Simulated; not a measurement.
# Liquid dimethylformamide at 298 K: density of states

Liquid dimethylformamide at 298 K. The cell, 120 atoms, is a snapshot of molecular dynamics with a classical force field. A PBE calculation by the program (a plane-wave cutoff of 420 eV and the Γ point alone). The curves show what each element contributes.

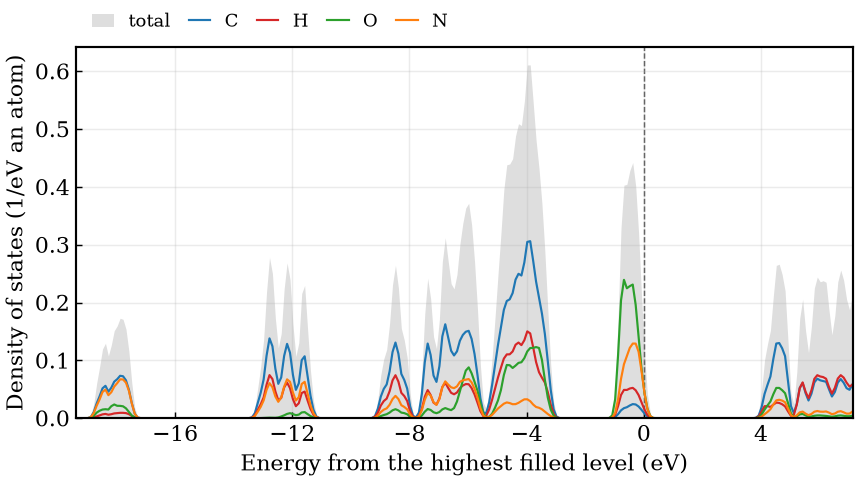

Filled and empty levels are 4.1 eV apart. Only the Γ point was run; other k-points may narrow this a little. The uppermost 1.5 eV of filled states are mostly O p (about 55 %), then N p (25 %). In the first eV above the gap, C p has the largest share (about 45 %). Above the gap the curves fall short of the total, since atomic orbitals describe the empty states only in part. Gaps from PBE are as a rule too small. This cell is one sample of the disorder; single levels at the edges of the gap, and with them its width, differ from sample to sample.

Cost of the run (SCF and DOS, PBE+D3(BJ), H7C3NO, 120 atoms, k-mesh 1×1×1, cutoff 420 eV): 17 s of wall time on 4 threads of Arm Neoverse V1, shared host.
